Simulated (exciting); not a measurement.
**Core excitons at the N K edge of GaN**

Aim: the N K absorption edge of GaN with the electron–hole interaction treated explicitly, and what each term of the kernel does.

Method: X-ray absorption, core-level Bethe-Salpeter equation, exchange and statically screened direct term, Tamm-Dancoff, all-electron LAPW+lo LDA, in exciting sodium.

### Step 1. Set-up

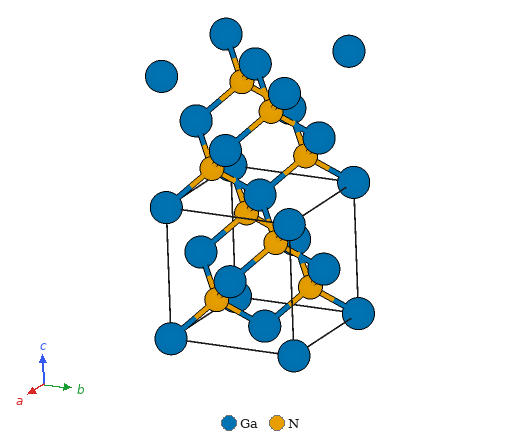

The cell as given, slightly off an axis (gallium blue, nitrogen orange). 1×1×2 cells are drawn. This picture shows the conventional cell, with its axes. Bonds to atoms that aren't drawn are left out. Some periodic images of atoms are drawn too.

As a file:

```
Ga N
1.0
     0.00000    2.25350    2.25350
     2.25350    0.00000    2.25350
     2.25350    2.25350    0.00000
Ga N
1 1
Direct
  0.00000 0.00000 0.00000
  0.25000 0.25000 0.25000
```

Differences between curves are given as r.m.s. difference over r.m.s. height.

### Step 2. The self-consistent potential

The species files are the program's own, with muffin-tin radii set in the input.

Contents of input.xml:

```
<input>
  <title>GaN</title>
  <structure speciespath="." autormt="false" epslat="1.0e-5">
    <crystal>
      <basevect>0.0000000000 4.2584989691 4.2584989691</basevect>
      <basevect>4.2584989691 0.0000000000 4.2584989691</basevect>
      <basevect>4.2584989691 4.2584989691 0.0000000000</basevect>
    </crystal>
    <species speciesfile="Ga.xml" rmt="2.074">
      <atom coord="0.0000000000 0.0000000000 0.0000000000"/>
    </species>
    <species speciesfile="N.xml" rmt="1.504">
      <atom coord="0.2500000000 0.2500000000 0.2500000000"/>
    </species>
  </structure>
  <groundstate do="fromscratch" xctype="LDA_PW" ngridk="6 6 6" rgkmax="7" gmaxvr="14" nempty="8" swidth="0.001" maxscl="100" epsengy="1e-5"/>
</input>
```

The run is started by

```bash
$ OMP_NUM_THREADS=1 mpirun -n 2 exciting
```

The log of the run:

```text
EXCITING SODIUM started
********************************************************************************
* Ground-state run starting from atomic densities                              *
********************************************************************************
+ Starting initialization                                                      +
 Lattice vectors (cartesian) :
      0.0000000000      4.2584989691      4.2584989691
      4.2584989691      0.0000000000      4.2584989691
      4.2584989691      4.2584989691      0.0000000000
 Reciprocal lattice vectors (cartesian) :
     -0.7377230044      0.7377230044      0.7377230044
      0.7377230044     -0.7377230044      0.7377230044
      0.7377230044      0.7377230044     -0.7377230044
 Unit cell volume                           :     154.4541689321
 Brillouin zone volume                      :       1.6059793993
 Species :    1 (Ga)
     parameters loaded from                 :    Ga.xml
     name                                   :    gallium
     nuclear charge                         :     -31.00000000
     electronic charge                      :      31.00000000
     atomic mass                            :  127097.25380000
     muffin-tin radius                      :       2.07400000
     # of radial points in muffin-tin       :     350
     atomic positions (lattice) :
       1 :   0.00000000  0.00000000  0.00000000
 Species :    2 (N)
     parameters loaded from                 :    N.xml
     name                                   :    nitrogen
     nuclear charge                         :      -7.00000000
     electronic charge                      :       7.00000000
     atomic mass                            :   25532.72506000
     muffin-tin radius                      :       1.50400000
     # of radial points in muffin-tin       :     250
     atomic positions (lattice) :
       1 :   0.25000000  0.25000000  0.25000000
 Total number of atoms per unit cell        :       2
 Spin treatment                             :    spin-unpolarised
 Number of Bravais lattice symmetries       :      48
 Number of crystal symmetries               :      24
 k-point grid                               :       6    6    6
 Total number of k-points                   :      22
 k-point set is reduced with crystal symmetries
 R^MT_min * |G+k|_max (rgkmax)              :       7.00000000
 Species with R^MT_min                      :       2 (N)
 Maximum |G+k| for APW functions            :       4.65425532
 Maximum |G| for potential and density      :      14.00000000
 G-vector grid sizes                        :      27    27    27
 Total number of G-vectors                  :    7239
 Maximum angular momentum used for
     APW functions                          :       8
     computing H and O matrix elements      :       8
     potential and density                  :       8
     inner part of muffin-tin               :       2
 Total nuclear charge                       :     -38.00000000
 Total electronic charge                    :      38.00000000
 Total core charge                          :      20.00000000
 Total valence charge                       :      18.00000000
 Number of empty states                     :       8
 Total number of valence states             :      18
 Maximum Hamiltonian size                   :     292
 Maximum number of plane-waves              :     274
 Total number of local-orbitals             :      18
 Exchange-correlation type                  :       3
     Perdew-Wang, Phys. Rev. B 45, 13244 (1992)
 Smearing scheme                            :    Gaussian
 Smearing width                             :       0.00100000
 Using multisecant Broyden potential mixing
+ Ending initialization                                                        +
********************************************************************************
* Groundstate module started                                                   *
********************************************************************************
 Output level for this task is set to normal
+ Self-consistent loop started                                                 +
 Density and potential initialised from atomic data
+ SCF iteration number :    1                                                  +
 Total energy                               :     -1993.52462726
 _______________________________________________________________
 Fermi energy                               :         0.18830767
 Kinetic energy                             :      2034.99222935
 Coulomb energy                             :     -3948.96631411
 Exchange energy                            :       -76.28424181
 Correlation energy                         :        -3.26630069
 DOS at Fermi energy (states/Ha/cell)       :         0.00000000
 Electron charges :
     core                                   :        20.00000000
     core leakage                           :         0.00448626
     valence                                :        18.00000000
     interstitial                           :         2.92268453
     charge in muffin-tin spheres :
                  atom     1    Ga          :        28.82479839
                  atom     2     N          :         6.25251708
     total charge in muffin-tins            :        35.07731547
     total charge                           :        38.00000000
 Estimated fundamental gap                  :         0.12418764
        valence-band maximum at    1      0.0000  0.0000  0.0000
     conduction-band minimum at    1      0.0000  0.0000  0.0000
[... further iterations ...]
| Convergence targets achieved. Performing final SCF iteration                 +
 Total energy                               :     -1995.76916597
 _______________________________________________________________
 Fermi energy                               :         0.24862480
 Kinetic energy                             :      2033.03974370
 Coulomb energy                             :     -3949.40817370
 Exchange energy                            :       -76.14331956
 Correlation energy                         :        -3.25741642
 DOS at Fermi energy (states/Ha/cell)       :         0.00000000
 Electron charges :
     core                                   :        20.00000000
     core leakage                           :         0.00432584
     valence                                :        18.00000000
     interstitial                           :         3.24242543
     charge in muffin-tin spheres :
                  atom     1    Ga          :        29.11428422
                  atom     2     N          :         5.64329035
     total charge in muffin-tins            :        34.75757457
     total charge                           :        38.00000000
 Estimated fundamental gap                  :         0.06372144
        valence-band maximum at    1      0.0000  0.0000  0.0000
     conduction-band minimum at    1      0.0000  0.0000  0.0000
+ Self-consistent loop stopped                                                 +
 STATE.OUT is written
********************************************************************************
* Groundstate module stopped                                                   *
********************************************************************************
 Total time spent (seconds)                 :        15.27
| EXCITING SODIUM stopped                                                      =
```

It took 16 s on 2 MPI ranks of Arm Neoverse V1, shared host.

The mesh shows a gap of 1.73 eV. Core levels (Dirac, from the valence top):

```csv
atom,level,energy (eV)
Ga,2s1/2,-1253.2
Ga,2p1/2,-1110.0
Ga,2p3/2,-1082.4
Ga,3s1/2,-141.2
Ga,3p1/2,-94.9
Ga,3p3/2,-91.3
N,1s1/2,-371.9
```

### Step 3. A richer basis for the empty states

Each species file gets more local orbitals, built from u and its energy derivative at 0.15 Ha and u at 0.9 Ha.

input.xml is that of step 2.

Contents of SPECIES.xml, added lines:

```
<lo l="L">  <!-- L = 0, 1, 2 -->
  <wf matchingOrder="0" trialEnergy="0.1500" searchE="false"/>
  <wf matchingOrder="1" trialEnergy="0.1500" searchE="false"/>
  <wf matchingOrder="0" trialEnergy="0.9000" searchE="false"/>
</lo>
```

The run is started by

```bash
$ OMP_NUM_THREADS=1 mpirun -n 2 exciting
```

The log of the run:

```text
EXCITING SODIUM started
********************************************************************************
* Ground-state run starting from atomic densities                              *
********************************************************************************
+ Starting initialization                                                      +
[... lattice and species ...]
 Spin treatment                             :    spin-unpolarised
 Number of Bravais lattice symmetries       :      48
[...]
valence-band maximum at    1      0.0000  0.0000  0.0000
     conduction-band minimum at    1      0.0000  0.0000  0.0000
+ Self-consistent loop stopped                                                 +
 STATE.OUT is written
********************************************************************************
* Groundstate module stopped                                                   *
********************************************************************************
 Total time spent (seconds)                 :        16.42
| EXCITING SODIUM stopped                                                      =
[key lines of the parts left out:]
Total energy                               :     -1995.76946488
Fermi energy                               :         0.24893614
```

Run time: 18 s. Hardware: 2 MPI ranks.

Against the first ground state the total energy moves by -4 meV an atom and the gap by 0.00 eV.

[end of part 1 of 3]

[Banner, clock and machine lines of the logs are left out without a mark of their own.]

[Logs are printed without paths, hosts, clocks, repeated set-up lines and the standing remarks that a program may print on its own settings, such as how far it seeks lower states.]

[Hosts, paths, dates, database ids (printed as entryN), source tags and the programs' standing remarks are cut or masked in the printed files.]
